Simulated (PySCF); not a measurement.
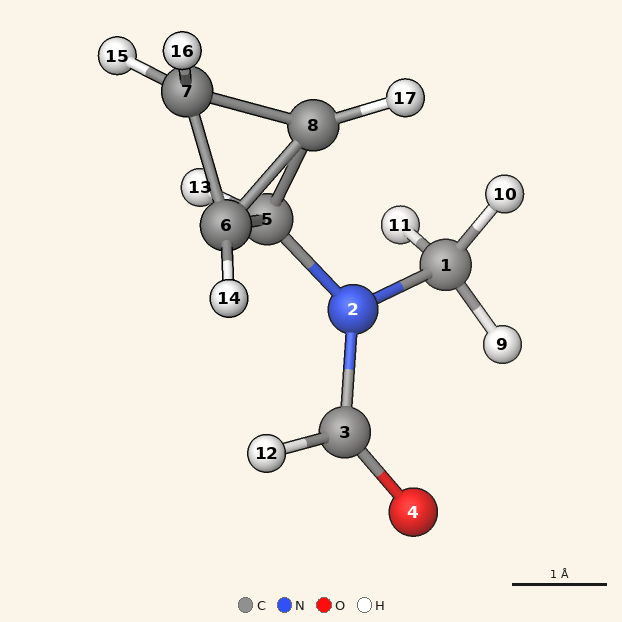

Numbered structure. Geometry: an end point of a reaction path computed with GFN2-xTB.

Q: What is the geometry at N2?

A: N2 has 3 neighbours (C1 at 1.45, C3 at 1.35, C5 at 1.43 Å); the arrangement is trigonal planar.

Q: How are the neighbours of atom 3 arranged?

A: C3 has 3 neighbours (N2 at 1.35, O4 at 1.21, H12 at 1.10 Å); the arrangement is trigonal planar.

Q: Describe the coordination of atom 1.

A: C1 has 4 neighbours (N2 at 1.45, H9 at 1.09, H10 at 1.09, H11 at 1.09 Å); the arrangement is tetrahedral.

Q: What is the dihedral angle C5–N2–C3–O4?

A: 178° in size, that is anti.

Run time: the PBE0/pcSseg-1 NMR shielding run behind this (17 atoms in its input) took 39 s (wall time) on one thread of Arm Neoverse N1, with a peak memory of 0.83 GiB. The host was shared, so the time is rough.
